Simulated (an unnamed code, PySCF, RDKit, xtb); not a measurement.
# C5H5NS2: which of the isomers drawn lies lowest?, part 2 of 2

Which of a sample of isomers of C5H5NS2 is the most stable in the gas at 298.15 K, and what are its properties? The sample is small against all isomers, and the most stable one of this formula need not be in it.

xtb, the unnamed code and PySCF; isolated molecules. Earlier steps stand in the parts before.

### Step 11. c230a at CCSD(T)/def2-SVP

File input.yaml:

```yaml
crystal:
  periodic: [false, false, false]
  atoms:
    - symbol: C
      position_ang: [-2.037048, -0.131223, 2.105397]
    - symbol: C
      position_ang: [-1.365190, 0.610318, 0.983198]
    - symbol: C
      position_ang: [0.037398, 0.229022, 0.700386]
    - symbol: C
      position_ang: [0.870859, 0.803148, -0.320973]
    - symbol: C
      position_ang: [2.109671, 0.223680, -0.312448]
    - symbol: "N"
      position_ang: [0.605078, -0.722070, 1.434779]
    - symbol: S
      position_ang: [-2.129825, 1.775442, 0.114969]
    - symbol: S
      position_ang: [2.164760, -0.971604, 0.934108]
    - symbol: H
      position_ang: [-1.468531, -0.001202, 3.041234]
    - symbol: H
      position_ang: [-3.067093, 0.219687, 2.238970]
    - symbol: H
      position_ang: [-2.029795, -1.215103, 1.902666]
    - symbol: H
      position_ang: [0.536813, 1.589995, -0.995046]
    - symbol: H
      position_ang: [2.962257, 0.435974, -0.957584]
basis:
  gaussian: {orbitals: def2-SVP}
correlation: {method: ccsd_t, frozen_orbitals: {H: 0, S: 5, "N": 1, C: 1}}
```

On the command line:

```sh
$ dft run input.yaml --threads 4 --pin off --max-ram 7830MiB --events-out events.jsonl --progress --plain --runs-dir runs
```

Log, cut to the lines that bear on the results:

```text
Warning: RAYON_NUM_THREADS=4 ignored (pool sized by the plan → 4); use --threads N
Functional definition: HF
  name "HF"
[...]
1455 factors; integrals over basis functions are off by at most 1.2e-3 eV
[...]
mean field -28334.59786560 eV, -1041.2772656804 hartree, gradient 2.1e-6 eV, S^2 0.000000; 3 other end points of the search recorded, 0 dependent functions left out; unrestricted orbitals would lower it
16 core orbitals not correlated: weight in the atoms' cores, before any rotation towards them, 1.000 or more for the frozen orbitals, at most 0.000 for the correlated occupied ones
reference -28334.59786560 eV, -1041.2772656804 hartree; 21, 21 occupied and 108, 108 virtual orbitals, 1455 factors
second order -29.60433366 eV of doubles, -0.00000000 eV of singles
cycle   1  -29.69658713 eV  change   -9.2e-2 eV  update   1.6e-1
[...]
cycle  10  -30.88130515 eV  change    2.9e-5 eV  update   3.2e-5
perturbative correction -1.41620458 eV, -0.0520445583 hartree
Total energy: -28366.89537532 eV, -1042.4641772708 hartree
```

It took 26 s on 4 threads of Arm Neoverse V2, shared host; peak memory 1.2 GiB.

For c908b, c230a, c785b, c367a, c784a the log finds that unrestricted Hartree-Fock orbitals lie lower, a sign to watch the closed-shell reference there.

### Step 12. Putting it together

Energies in kcal/mol from c908b; G adds the thermal terms to the CCSD(T)/def2-SVP + MP2/def2-TZVPP - MP2/def2-SVP energy. The columns left of the relaxed level are at the tight-binding geometries.

```csv
label,SMILES,spin,GFN2-xTB,HF/STO-3G,r2SCAN-D4/def2-SVP,B3LYP/def2-SVP,HF/def2-SVP,MP2/def2-SVP,CCSD(T)/def2-SVP + MP2/def2-TZVPP - MP2/def2-SVP,G,share at equilibrium,T1
c908b,CC(=S)c1cncs1,singlet,0.0,0.0,0.0,0.0,0.0,0.0,0.0,0.0,92.0 %,0.018
c230a,CC(=S)c1ccsn1,singlet,1.8,5.2,5.5,4.6,5.8,3.8,1.8,1.5,7.2 %,0.016
c785b,CC(=S)c1ccns1,singlet,2.5,6.3,6.5,5.9,8.7,5.2,3.2,3.2,0.4 %,0.016
c367a,CC(=S)c1cnsc1,singlet,3.2,5.1,7.6,6.4,7.0,6.8,3.3,3.4,0.3 %,0.018
c784a,N=Cc1ccc(S)s1,singlet,16.8,4.0,9.4,8.6,6.5,9.7,6.8,4.7,< 0.1 %,0.013
```

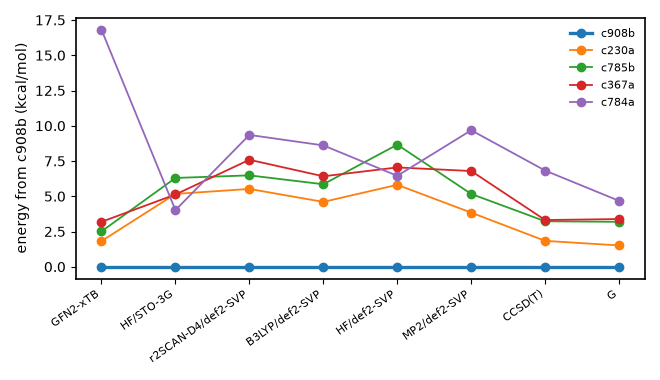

The finalists at each level, measured from c908b.

Lowest found: c908b, `CC(=S)c1cncs1`, a singlet. Bond lengths: C1–C2 1.511 Å, C2–C3 1.454 Å, C3–C4 1.389 Å, C4–N6 1.360 Å, C5–N6 1.307 Å, C2–S7 1.647 Å, C3–S8 1.749 Å, C5–S8 1.733 Å, C1–H9 1.096 Å, C1–H10 1.103 Å, C1–H11 1.103 Å, C4–H12 1.092 Å, C5–H13 1.093 Å. Some angles: C1–C2–C3 116.4°, C1–C2–S7 121.7°, C3–C2–S7 121.9°, C2–C3–C4 129.1°, C2–C3–S8 122.4°, C4–C3–S8 108.5°, C3–C4–N6 116.6°, C4–N6–C5 110.2°, N6–C5–S8 116.1°, C3–S8–C5 88.6°.

```xyz
13

C    -0.0821    1.6453   -1.8162
C    -0.0610    0.1358   -1.7512
C    -0.7435   -0.4726   -0.6204
C    -1.4227    0.1388    0.4252
C    -1.7318   -1.9340    1.0548
N    -1.9724   -0.6850    1.3576
S     0.6950   -0.7700   -2.9004
S    -0.8159   -2.2050   -0.3913
H     0.4595    1.9943   -2.7032
H     0.3834    2.0814   -0.9160
H    -1.1192    2.0197   -1.8579
H    -1.5355    1.2190    0.5346
H    -2.0759   -2.7773    1.6598
```

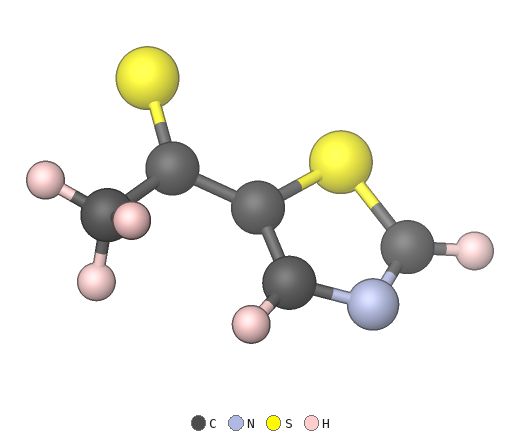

The lowest structure found, seen from a chosen angle (carbon dark grey, nitrogen light blue, sulfur yellow, hydrogen pink).

### Step 13. Density, orbitals and dipole (PBE0/def2-SVPD)

File input.yaml:

```yaml
crystal:
  periodic: [false, false, false]
  atoms:
    - {symbol: C, position_ang: [-0.082130, 1.645286, -1.816201]}
    - {symbol: C, position_ang: [-0.060970, 0.135776, -1.751189]}
    - {symbol: C, position_ang: [-0.743485, -0.472602, -0.620436]}
    - {symbol: C, position_ang: [-1.422746, 0.138804, 0.425231]}
    - {symbol: C, position_ang: [-1.731848, -1.933950, 1.054837]}
    - {symbol: N, position_ang: [-1.972386, -0.685027, 1.357628]}
    - {symbol: S, position_ang: [0.694984, -0.770010, -2.900388]}
    - {symbol: S, position_ang: [-0.815919, -2.204958, -0.391339]}
    - {symbol: H, position_ang: [0.459489, 1.994324, -2.703188]}
    - {symbol: H, position_ang: [0.383386, 2.081417, -0.915970]}
    - {symbol: H, position_ang: [-1.119154, 2.019744, -1.857913]}
    - {symbol: H, position_ang: [-1.535473, 1.219008, 0.534648]}
    - {symbol: H, position_ang: [-2.075893, -2.777308, 1.659782]}
basis:
  gaussian: {orbitals: def2-SVPD}
magnetization: {spin_polarized: false, initial_magnetization: 0}
hamiltonian: {xc: pbe0}
output: {forces: true, orbitals: {seedname: orbitals}}
```

On the command line:

```sh
$ dft run input.yaml --threads 4 --pin off --max-ram 7830MiB --events-out events.jsonl --progress --plain --runs-dir runs
```

Log, cut to the lines that bear on the results:

```text
Warning: RAYON_NUM_THREADS=4 ignored (pool sized by the plan → 4); use --threads N
Functional definition: PBE0
  name "PBE0"
[...]
1890 factors; their error is unknown
[...]
mean field -28400.06675377 eV, -1043.6832029444 hartree, gradient 4.8e-5 eV, S^2 0.000000; 0 other end points of the search recorded, 0 dependent functions left out
[...]
reference -28400.06680092 eV, -1043.6832046772 hartree; 37, 37 occupied and 177, 177 virtual orbitals, 1890 factors
[...]
Atom 8 at     0.459489     1.994324    -2.703188 Å, force    -0.042214    -0.042028     0.070319 eV/Å
Atom 9 at     0.383386     2.081417    -0.915970 Å, force    -0.021871    -0.055786    -0.042815 eV/Å
Atom 10 at    -1.119154     2.019744    -1.857913 Å, force     0.051463    -0.053321     0.003424 eV/Å
Atom 11 at    -1.535473     1.219008     0.534648 Å, force     0.005465    -0.057834    -0.004747 eV/Å
Atom 12 at    -2.075893    -2.777308     1.659782 Å, force     0.024761     0.064162    -0.043503 eV/Å
Dipole moment:    -0.150240     0.182295     0.228129 e Å
```

Wall time 5.4 s (4 threads of Arm Neoverse V2, shared host); peak memory 0.81 GiB.

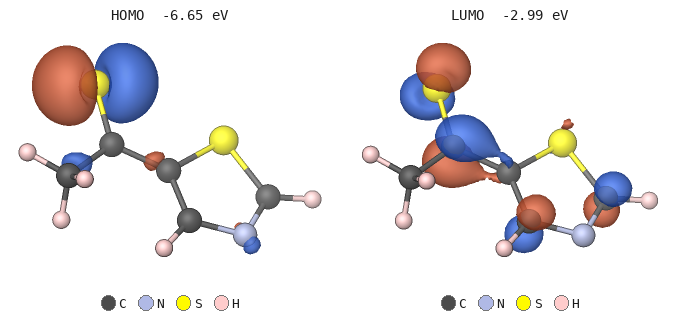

Frontier orbitals of this run, surfaces at ±0.2 Å^-3/2.

### Step 14. Electronic excitations (TD-PBE0/def2-SVPD)

An in-house driver calls PySCF's response routines at TD-PBE0/def2-SVPD; it has no typed input.

Log:

```text
coarse grid: 12840 points
cycle   1  E = -1043.5268383988  dE =  1.249e+00  |g| = 3.972e-01  |ddm| = 7.586e+00
cycle   2  E = -1043.4252523978  dE =  1.016e-01  |g| = 7.291e-01  |ddm| = 2.578e+00
cycle   3  E = -1043.5747941408  dE = -1.495e-01  |g| = 1.021e-01  |ddm| = 1.669e+00
cycle   4  E = -1043.5767570825  dE = -1.963e-03  |g| = 5.881e-02  |ddm| = 2.751e-01
cycle   5  E = -1043.5776132132  dE = -8.561e-04  |g| = 2.245e-02  |ddm| = 1.597e-01
cycle   6  E = -1043.5777391961  dE = -1.260e-04  |g| = 3.626e-03  |ddm| = 4.687e-02
cycle   7  E = -1043.5777425850  dE = -3.389e-06  |g| = 1.184e-03  |ddm| = 1.124e-02
final grid: 117384 points
cycle   8  E = -1043.6832192478  dE = -1.122e-05  |g| = 1.187e-02  |ddm| = 1.175e-01
cycle   9  E = -1043.6830900976  dE =  1.292e-04  |g| = 2.366e-02  |ddm| = 6.841e-02
cycle  10  E = -1043.6832569972  dE = -1.669e-04  |g| = 2.374e-03  |ddm| = 5.291e-02
cycle  11  E = -1043.6832586622  dE = -1.665e-06  |g| = 4.581e-04  |ddm| = 5.364e-03
cycle  12  E = -1043.6832587105  dE = -4.836e-08  |g| = 1.866e-04  |ddm| = 1.381e-03
cycle  13  E = -1043.6832587193  dE = -8.754e-09  |g| = 6.969e-05  |ddm| = 4.719e-04
cycle  14  E = -1043.6832587204  dE = -1.124e-09  |g| = 2.849e-05  |ddm| = 1.879e-04
cycle  15  E = -1043.6832587206  dE = -2.165e-10  |g| = 6.580e-06  |ddm| = 7.431e-05
converged SCF energy = -1043.6832587206

Static polarisability (au): isotropic 110.202, principal 64.793 111.461 154.352

Singlet excitations
state   eV       nm        f      main configurations
  1   2.1487    577.0   0.00006   H->L 0.99
  2   4.0022    309.8   0.29614   H-1->L 0.94
  3   4.2255    293.4   0.00006   H-3->L 0.95
  4   4.4963    275.7   0.01004   H-2->L 0.96
  5   4.9096    252.5   0.00095   H->L+1 0.94
  6   5.5520    223.3   0.02715   H-4->L 0.62, H-1->L+1 0.32
  7   5.6066    221.1   0.09344   H->L+2 0.90
  8   5.9329    209.0   0.00045   H-5->L 0.96

Triplet excitations (Tamm-Dancoff, eV): 1.7423 2.3080 3.4808
```

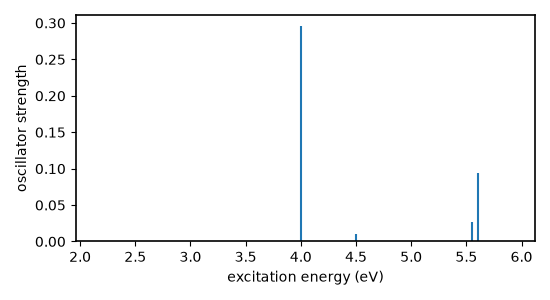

Vertical excitations as sticks.

The roots found:

```csv
excited state,energy (eV),strength
1,2.149,0.0001
2,4.002,0.2961
3,4.226,0.0001
4,4.496,0.0100
5,4.910,0.0009
6,5.552,0.0272
7,5.607,0.0934
8,5.933,0.0004
```

### Step 15. NMR shieldings (GIAO PBE0/pcSseg-1)

An in-house driver calls PySCF's response routines at GIAO PBE0/pcSseg-1; it has no typed input.

Log:

```text
coarse grid: 12840 points
cycle   1  E = -1043.9159238447  dE =  1.319e+00  |g| = 4.121e-01  |ddm| = 3.838e+00
cycle   2  E = -1043.8110179493  dE =  1.049e-01  |g| = 7.552e-01  |ddm| = 1.542e+00
cycle   3  E = -1043.9658833725  dE = -1.549e-01  |g| = 1.093e-01  |ddm| = 1.052e+00
cycle   4  E = -1043.9679818460  dE = -2.098e-03  |g| = 6.341e-02  |ddm| = 1.820e-01
cycle   5  E = -1043.9689778271  dE = -9.960e-04  |g| = 2.225e-02  |ddm| = 9.754e-02
cycle   6  E = -1043.9690971777  dE = -1.194e-04  |g| = 4.010e-03  |ddm| = 2.294e-02
cycle   7  E = -1043.9691010172  dE = -3.839e-06  |g| = 1.338e-03  |ddm| = 6.140e-03
final grid: 117384 points
cycle   8  E = -1044.0211370385  dE = -1.492e-05  |g| = 1.149e-02  |ddm| = 3.474e-02
cycle   9  E = -1044.0210262469  dE =  1.108e-04  |g| = 2.255e-02  |ddm| = 3.751e-02
cycle  10  E = -1044.0211698858  dE = -1.436e-04  |g| = 2.427e-03  |ddm| = 2.979e-02
cycle  11  E = -1044.0211715808  dE = -1.695e-06  |g| = 4.361e-04  |ddm| = 3.203e-03
cycle  12  E = -1044.0211716215  dE = -4.065e-08  |g| = 1.907e-04  |ddm| = 6.674e-04
cycle  13  E = -1044.0211716305  dE = -9.085e-09  |g| = 7.082e-05  |ddm| = 2.611e-04
cycle  14  E = -1044.0211716317  dE = -1.123e-09  |g| = 2.880e-05  |ddm| = 1.003e-04
cycle  15  E = -1044.0211716319  dE = -2.101e-10  |g| = 5.573e-06  |ddm| = 3.464e-05
converged SCF energy = -1044.0211716319

GIAO shielding tensors (ppm)
atom      isotropic    diamagn.    paramagn.     s11        s22        s33       span
  0 C      146.410     248.203    -101.793    126.960    129.139    183.132     56.173
  1 C      -57.233     255.650    -312.883   -220.989    -94.957    144.248    365.237
  2 C       24.238     265.328    -241.090    -23.274     18.296     77.690    100.964
  3 C       40.167     251.371    -211.204    -26.756     32.216    115.040    141.795
  4 C       13.620     260.934    -247.314    -74.565      9.571    105.853    180.418
  5 N     -104.666     330.743    -435.410   -391.276   -123.147    200.423    591.699
  6 S     -500.886    1056.240   -1557.127  -1707.528   -283.554    488.423   2195.951
  7 S      198.948    1056.574    -857.625    -75.223    306.433    365.635    440.858
  8 H       28.162      28.071       0.091     24.012     28.468     32.005      7.993
  9 H       28.055      30.147      -2.091     24.236     27.891     32.038      7.802
 10 H       28.056      28.176      -0.119     24.241     27.886     32.042      7.801
 11 H       23.247      31.857      -8.610     19.968     23.005     26.766      6.798
 12 H       22.713      28.640      -5.927     19.876     20.942     27.322      7.446
```

Isotropic shieldings, averaged over atoms that the bond graph makes equivalent (absolute, not shifts):

```csv
atoms,shielding (ppm)
C1,146.4
C2,-57.2
C3,24.2
C4,40.2
C5,13.6
N6,-104.7
S7,-500.9
S8,198.9
"H9, H10, H11",28.09
H12,23.25
H13,22.71
```

### Step 16. The cation at the same geometry (PBE0/def2-SVPD)

Changes to input.yaml since step 13:

```diff
@@ -8,3 +8,3 @@
     - {symbol: C, position_ang: [-1.731848, -1.933950, 1.054837]}
-    - {symbol: N, position_ang: [-1.972386, -0.685027, 1.357628]}
+    - {symbol: "N", position_ang: [-1.972386, -0.685027, 1.357628]}
     - {symbol: S, position_ang: [0.694984, -0.770010, -2.900388]}
@@ -17,5 +17,9 @@
 basis:
-  gaussian: {orbitals: def2-SVPD}
-magnetization: {spin_polarized: false, initial_magnetization: 0}
-hamiltonian: {xc: pbe0}
-output: {forces: true, orbitals: {seedname: orbitals}}
+  gaussian:
+    orbitals: def2-SVPD
+magnetization:
+  spin_polarized: true
+  initial_magnetization: 1
+total_charge: 1
+hamiltonian:
+  xc: {name: PBE0}
```

On the command line:

```sh
$ dft run input.yaml --threads 4 --pin off --max-ram 7830MiB --events-out events.jsonl --progress --plain --runs-dir runs
```

Log, cut to the lines that bear on the results:

```text
Warning: RAYON_NUM_THREADS=4 ignored (pool sized by the plan → 4); use --threads N
[... 2 set-up lines as earlier in the session ...]
[...]
1890 factors; their error is unknown
[...]
mean field -28391.61590130 eV, -1043.3726398442 hartree, gradient 1.9e-5 eV, S^2 0.759714; 4 other end points of the search recorded, 0 dependent functions left out
reference -28391.61595547 eV, -1043.3726418351 hartree; 37, 36 occupied and 177, 178 virtual orbitals, 1890 factors
Total energy: -28391.61595547 eV, -1043.3726418351 hartree
```

Run time: 13 s. Hardware: 4 threads of Arm Neoverse V2, shared host; peak memory 1 GiB.

Difference from the parent: 8.45 eV.

### Step 17. The anion at the same geometry (PBE0/def2-SVPD)

File input.yaml:

```yaml
crystal:
  periodic: [false, false, false]
  atoms:
    - symbol: C
      position_ang: [-0.082130, 1.645286, -1.816201]
    - symbol: C
      position_ang: [-0.060970, 0.135776, -1.751189]
    - symbol: C
      position_ang: [-0.743485, -0.472602, -0.620436]
    - symbol: C
      position_ang: [-1.422746, 0.138804, 0.425231]
    - symbol: C
      position_ang: [-1.731848, -1.933950, 1.054837]
    - symbol: N
      position_ang: [-1.972386, -0.685027, 1.357628]
    - symbol: S
      position_ang: [0.694984, -0.770010, -2.900388]
    - symbol: S
      position_ang: [-0.815919, -2.204958, -0.391339]
    - symbol: H
      position_ang: [0.459489, 1.994324, -2.703188]
    - symbol: H
      position_ang: [0.383386, 2.081417, -0.915970]
    - symbol: H
      position_ang: [-1.119154, 2.019744, -1.857913]
    - symbol: H
      position_ang: [-1.535473, 1.219008, 0.534648]
    - symbol: H
      position_ang: [-2.075893, -2.777308, 1.659782]
basis:
  gaussian: {orbitals: def2-SVPD}
total_charge: -1
magnetization: {spin_polarized: true, initial_magnetization: 1}
hamiltonian: {xc: pbe0}
scf: {lower_state_search: "off"}
```

On the command line:

```sh
$ dft run input.yaml --threads 4 --pin off --max-ram 7830MiB --events-out events.jsonl --progress --plain --runs-dir runs
```

Log, cut to the lines that bear on the results:

```text
Warning: RAYON_NUM_THREADS=4 ignored (pool sized by the plan → 4); use --threads N
[... 2 set-up lines as earlier in the session ...]
[...]
1890 factors; their error is unknown
[...]
mean field -28401.42975334 eV, -1043.7332922547 hartree, gradient 4.7e-6 eV, S^2 0.766205; 0 other end points of the search recorded, 0 dependent functions left out
reference -28401.42979497 eV, -1043.7332937848 hartree; 38, 37 occupied and 176, 177 virtual orbitals, 1890 factors
Total energy: -28401.42979497 eV, -1043.7332937848 hartree
Checks for a lower state left out: stability, starts, cluster_reference, orbital_swaps, neighbouring_geometries, increment
```

It took 5.7 s on 4 threads of Arm Neoverse V2, shared host; peak memory 0.92 GiB.

Parent less the species with the added electron: 1.36 eV.

### Step 18. The triplet at the same geometry (PBE0/def2-SVPD)

Changes to input.yaml since step 17:

```diff
@@ -13,3 +13,3 @@
       position_ang: [-1.731848, -1.933950, 1.054837]
-    - symbol: N
+    - symbol: "N"
       position_ang: [-1.972386, -0.685027, 1.357628]
@@ -30,6 +30,8 @@
 basis:
-  gaussian: {orbitals: def2-SVPD}
-total_charge: -1
-magnetization: {spin_polarized: true, initial_magnetization: 1}
-hamiltonian: {xc: pbe0}
-scf: {lower_state_search: "off"}
+  gaussian:
+    orbitals: def2-SVPD
+magnetization:
+  spin_polarized: true
+  initial_magnetization: 2
+hamiltonian:
+  xc: pbe0
```

On the command line:

```sh
$ dft run input.yaml --threads 4 --pin off --max-ram 7830MiB --events-out events.jsonl --progress --plain --runs-dir runs
```

Log, cut to the lines that bear on the results:

```text
Warning: RAYON_NUM_THREADS=4 ignored (pool sized by the plan → 4); use --threads N
[... 2 set-up lines as earlier in the session ...]
[...]
1890 factors; their error is unknown
[...]
mean field -28398.30382363 eV, -1043.6184164566 hartree, gradient 2.3e-5 eV, S^2 2.028352; 2 other end points of the search recorded, 0 dependent functions left out
reference -28398.30387080 eV, -1043.6184181900 hartree; 38, 36 occupied and 176, 178 virtual orbitals, 1890 factors
Total energy: -28398.30387080 eV, -1043.6184181900 hartree
```

It took 11 s on 4 threads of Arm Neoverse V2, shared host; peak memory 1.1 GiB.

It lies 1.76 eV above the singlet.

### Step 19. Outcome

What follows sums up all 2 parts.

| quantity | value |
| --- | --- |
| lowest structure found | CC(=S)c1cncs1, singlet |
| next finalist | CC(=S)c1ccsn1, singlet, 1.5 kcal/mol higher in G |
| share at equilibrium, among the finalists | 92.0 % |
| funnel | 26 starts, 25 minima at GFN2-xTB, 18 screening runs, 6 relaxed, 5 ranked |
| dipole moment (PBE0/def2-SVPD) | 1.58 D |
| HOMO energy (PBE0/def2-SVPD) | -6.65 eV |
| LUMO energy (PBE0/def2-SVPD) | -2.99 eV |
| HOMO–LUMO gap (PBE0/def2-SVPD) | 3.66 eV |
| lowest excitation (TD-PBE0/def2-SVPD) | 2.15 eV (f = 0.000) |
| strongest of the states computed, same level | 4.00 eV (f = 0.296) |
| lowest triplet excitation, same level, Tamm-Dancoff | 1.74 eV |
| vertical ionisation energy | 8.45 eV |
| vertical electron affinity | 1.36 eV |
| vertical triplet less singlet | +1.76 eV |

In words: The lowest structure found is `CC(=S)c1cncs1`. The margin, 1.5 kcal/mol, is modest. GFN2-xTB, HF/STO-3G, r2SCAN-D4/def2-SVP, B3LYP/def2-SVP, HF/def2-SVP and MP2/def2-SVP already put its bonding pattern lowest among the structures in one piece. 3 minima inside the window were never screened. The search is not exhaustive (a finite list of starts, one conformer a finalist), so a lower isomer can't be ruled out. Only 12 drawn patterns were tried, so whole families of isomers are missing, and the result ranks this sample alone.
